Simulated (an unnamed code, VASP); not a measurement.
**TiC: VASP beside the unnamed code**

Wanted: the spread between two codes on one cell, functional and k mesh. The cell is generated by rule, not measured, and may not be a known phase. The cell is taken from a series of runs on this material, whose earlier steps may have relaxed or scaled it; both programs get it as it stands.

Main program and level: unnamed code; plane waves, with VASP 6.6.1 beside it; zone-centre phonons at PBEsol.

The structure was built from a prototype and need not be the compound's stable phase.

## Step 1: Set-up

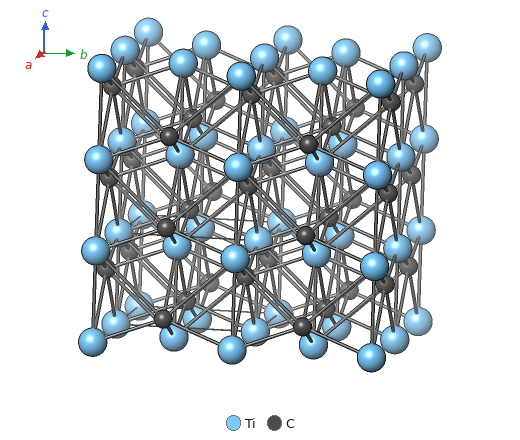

The cell as given, slightly off an axis (titanium blue, carbon dark grey). 2×2×3 cells are drawn. Some periodic images of atoms are drawn too.

Structure file:

```cif
data_structure
_symmetry_space_group_name_H-M 'P4/nmm:1'
_symmetry_Int_Tables_number 129
_cell_length_a 3.9762
_cell_length_b 3.9762
_cell_length_c 2.5910
_cell_angle_alpha 90.000
_cell_angle_beta 90.000
_cell_angle_gamma 90.000
_cell_volume 40.97
loop_
_atom_site_label
_atom_site_type_symbol
_atom_site_symmetry_multiplicity
_atom_site_Wyckoff_symbol
_atom_site_fract_x
_atom_site_fract_y
_atom_site_fract_z
_atom_site_occupancy
Ti1 Ti 2 a 0.00000 0.00000 0.00000 1
C1 C 2 c 0.00000 0.50000 0.29644 1
```

## Step 2: unnamed code: zone-centre phonons, PBEsol

The unnamed code runs on its default PAW (the set named soft_2) files.

Second derivatives magnify differences that forces hide, and they need a tight electronic threshold.

File input.yaml:

```yaml
crystal:
  lattice:
    - [3.9762458473, 0.0, 0.0]
    - [0.0, 3.9762458473, 0.0]
    - [0.0, 0.0, 2.5910069189]
  atoms:
    - { symbol: Ti, position: [0.0, 0.0, 0.0] }
    - { symbol: Ti, position: [0.5, 0.5, 0.0] }
    - { symbol: C, position: [0.0, 0.5, 0.2964383958] }
    - { symbol: C, position: [0.5, 0.0, 0.7035616042] }
kpoints:
  mp_grid: { grid: [10, 10, 14] }
hamiltonian:
  xc: pbesol
scf:
  occupations: { method: methfessel_paxton, width: 0.15 }
output:
  eigenvalues: true
phonons:
  method: dfpt
```

Launch:

```bash
$ dft run input.yaml --threads 4 --pin off --max-ram 7168MiB --backend cpu --events-out ev --progress --plain --runs-dir out
```

Numbers of over 12 decimals in the logs are rounded to 6 here.

The log of the run:

```text
zone centre: on kpoints.mp_grid the ground state, and the responses unless they are solved on pairs of k-points, stand on 288 of the mesh's 1400 k-points, reduced under 4 symmetry operations, with k and −k counted as one. Each operation leaves every solved displacement unchanged or reverses it
Engine: dft, aarch64-unknown-linux-gnu
Pseudopotentials: kind: paw
Pseudopotential: Ti, paw, valence charge 12, recommended cutoff 420 eV (normal), Ti.paw
Pseudopotential: C, paw, valence charge 4, recommended cutoff 420 eV (normal), C.paw
Functional definition: PBEsol
  exchange = pbesol_x
  correlation = pbesol_c
Crystal: 4 atoms, lattice volume = 40.965 Å³
Basis set: ecut = 420 eV, 809 PW (Γ), exchange–correlation on 60×60×36 points (8 copies of the dense FFT grid, shifted against one another)
Bands: 20, of which v1, the nominal top of the filled ones, is band 16 counted from 1 (15 counted from 0)
Symmetry: 16 space group operations
k-points: 288 of 1400 (irreducible under 4 space group operations, time reversal used)
Non-local potential: Ti, projectors of the file, l = 0: 3, l = 1: 2, l = 2: 3, l = 3: 1
Non-local potential: C, projectors of the file, l = 0: 2, l = 1: 2, l = 2: 1
PAW form: soft (Blöchl's): semilocal exchange-correlation on the pseudo side does not see the compensation charge
PAW frozen core: Ti, regenerated for the run's functional, and the local potential with it (the file was generated under x = pbe(κ = 0.804, μ = 0.219515), c = pbe(β = 0.066725))
PAW frozen core: C, regenerated for the run's functional, and the local potential with it (the file was generated under x = pbe(κ = 0.804, μ = 0.219515), c = pbe(β = 0.066725))
PAW one-centre angular grid: Ti, 590 points (default); XC on 64 Gauss nodes
PAW one-centre angular grid: C, 110 points (default); XC on 64 Gauss nodes
Initial density: superposition of atomic densities (neutral atoms: chi_scale 0, normalization atom), corrected by the library's trained network
Initial wavefunctions: pseudopotential atomic-orbital guess
Functional: x = pbesol(κ = 0.804, μ = 0.123457), c = pbesol(β = 0.046)
SCF iter   1: F=—  HF=-5441.183218 eV  |F-HF|=—  |Δ(HF+E_count)|=         —  Δρ=8.37e-3  dr2=1.70e-2  ethr=1.77e-3  ⟨swp⟩=4.3  Hψ=22422  notcnv=0
preconditioner: auto → Kerker (q_TF=auto, 2.618 Å⁻¹)  [metal: Δε(μ)=0.021 eV  Ē_g=6.299 eV  σ=0.150 eV  W_gap=0.12  n_scr=10 (ndim 8)  ℏωp=23.2 eV  f_vac=0.000  D(μ)=1.54/eV (n_scr^D=10)]
SCF iter   2: F=—  HF=-5441.177961 eV  |F-HF|=—  |Δ(HF+E_count)|=   5.26e-3  S|Δr|=    0.00e0  Δρ=3.91e-3  dr2=3.89e-3  ethr=5.33e-5  ⟨swp⟩=2.2  Hψ=11754  notcnv=0
SCF iter   3: F=—  HF=-5441.176890 eV  |F-HF|=—  |Δ(HF+E_count)|=   1.07e-3  S|Δr|=    0.00e0  Δρ=6.12e-4  dr2=1.06e-4  ethr=1.22e-5  ⟨swp⟩=2.8  Hψ=9898  notcnv=0
SCF iter   4: F=—  HF=-5441.176890 eV  |F-HF|=—  |Δ(HF+E_count)|=   4.33e-7  S|Δr|=    0.00e0  Δρ=1.60e-4  dr2=8.23e-6  ethr=3.33e-7  ⟨swp⟩=2.2  Hψ=7666  notcnv=0
SCF iter   5: F=—  HF=-5441.176890 eV  |F-HF|=—  |Δ(HF+E_count)|=   6.75e-7  S|Δr|=    0.00e0  Δρ=3.29e-5  dr2=3.53e-7  ethr=2.57e-8  ⟨swp⟩=2.4  Hψ=8014  notcnv=0
SCF iter   6: F=—  HF=-5441.176890 eV  |F-HF|=—  |Δ(HF+E_count)|=   4.43e-7  S|Δr|=    0.00e0  Δρ=5.07e-6  dr2=9.69e-9  ethr=1.10e-9  ⟨swp⟩=2.3  Hψ=7728  notcnv=0
SCF iter   7: F=—  HF=-5441.176890 eV  |F-HF|=—  |Δ(HF+E_count)|=  4.37e-10  S|Δr|=    0.00e0  Δρ=9.90e-7  dr2=2.82e-10  ethr=3.03e-11  ⟨swp⟩=2.0  Hψ=7375  notcnv=0
SCF iter   8: F=—  HF=-5441.176890 eV  |F-HF|=—  |Δ(HF+E_count)|=  3.37e-11  S|Δr|=    0.00e0  Δρ=2.92e-7  dr2=3.16e-11  ethr=1.00e-12  ⟨swp⟩=2.1  Hψ=9508  notcnv=0
SCF iter   9: F=-5441.176890 eV  HF=-5441.176890 eV  |F-HF|=0.00e0  |Δ(HF+E_count)|=  4.55e-12  S|Δr|=    0.00e0  Δρ=3.66e-8  dr2=4.58e-13  ethr=1.00e-12  ⟨swp⟩=4.2  Hψ=21004  notcnv=0
SCF 1 converged in 9 iterations: F = -5441.176890 eV  dr2 = 4.58e-13
  greatest PAW one-centre occupation: 0.999 electrons in one spin orbital (limit 2), on the Ti atom at site 1 (counted from 0), in its partial waves of l = 0
DFPT response loops at Γ: preconditioner auto → Kerker (q_TF=auto, 2.618 Å⁻¹) (partly filled bands, converged f_vac=0.000); β = 1.00, the filter's whole step (`scf.mixing.beta` (0.50) is not read by the response loops under this deck's `scf.mixing.preconditioner`; to damp them name `kerker` or `kerker_dos`, under which they read `scf.mixing.beta`, and type it under 1.00, their step now; both keys bind the ground state too); Broyden in place of MSR1
SCF converged after 9 iterations
Stability not checked: this state was not tested for a lower state beside it, because cold or Methfessel-Paxton smearing, or corrected tetrahedra, fill the levels in a way that the test cannot read (fill_not_monotonic; see scf.lower_state_search)
Free energy (F): -5441.176890 eV
Harris-Foulkes:  -5441.176890 eV  (|F-HF|=0.00e0)
Internal energy: -5441.175765 eV  (E = F + TS)
E sigma→0 (E₀):  -5441.176609 eV
Entropy (-TS):   -0.001125 eV (-0.281 meV/atom)
Fermi energy:    14.674185 eV
--- Per-component energies (eV) ---
  E_band       = -217.616293
  E_kinetic    = 723.982347
  E_local      = -1594.036990  (includes V_loc(G=0)·N_el)
  E_nonlocal   = 70.403426
  E_hartree    = 650.007027
  E_xc         = -291.479709
  E_vxc        = -365.306185  (∫ρ·V_xc dr)
  E_paw        = -2234.169039  (= ΣΔE_a)
  E_vpaw       = -352.673251  (= ΣTr[D̂ρ^β])
  E_aug_tail   = 0.000319  (compensation charges beyond the density's cutoff)
  E_ewald      = -2766.204116
  E_core_change = 0.320970  (= ΣΔE_core)
  E_smearing   = -0.001125  (= −TS)
  E_closure    = 0.000000  (closes the sum)
  Σ components = -5441.176890   (vs F -5441.176890, Δ=0.00e0)
--- Band table (eV; the first three rows and the last of 288) ---
  k-point 0: bands = [... 12 lower, 12.2171, 13.1838, 13.9080, 14.4989, 14.4989, 17.2100, 17.5546, 18.3000]
  k-point 1: bands = [... 12 lower, 12.2309, 13.2322, 14.1166, 14.4561, 14.4561, 16.8698, 17.5707, 18.1441]
  k-point 2: bands = [... 12 lower, 12.1758, 13.3713, 14.3287, 14.3287, 14.7222, 15.9751, 17.6162, 18.0171]
  k-point 287: bands = [... 12 lower, 12.2104, 12.2104, 12.2919, 12.2919, 16.1210, 16.1210, 16.9262, 16.9262]
--- Phonons (Γ-DFPT): 4 representative perturbations + reference, on 288 of 1400 k-points (Σ response iterations 12) ---
  k mesh reduced under 4 symmetry operations, with k and −k counted as one. Each operation leaves every solved displacement unchanged or reverses it
  ASR residual: 1.167e-5 → 0.000e0 eV/Å²; symmetrization residual: 9.759e-7 eV/Å²
  ASR residual per site (eV/Å²): 1.17e-5 1.17e-5 7.45e-6 7.45e-6
  Γ frequencies (cm⁻¹): -61.21 0.00 0.00 0.00 351.73 351.73 385.19 408.36 427.37 427.37 521.86 521.86
  non-analytic LO–TO correction: not included (Born effective charges unavailable; polar crystals: no LO–TO splitting at Γ)
```

The job ended after 35 s (4 threads of Arm Neoverse V1, shared host; peak memory 1.1 GiB).

[end of part 1 of 2]

[Lines on the potential files, build, host, timing and source positions are cut from VASP's logs without a mark.]

[Logs are printed without paths, hosts, clocks, repeated set-up lines and the standing remarks that a program may print on its own settings, such as how far it seeks lower states.]

[Hosts, paths, dates, database ids (printed as entryN), source tags and the programs' standing remarks are cut or masked in the printed files.]
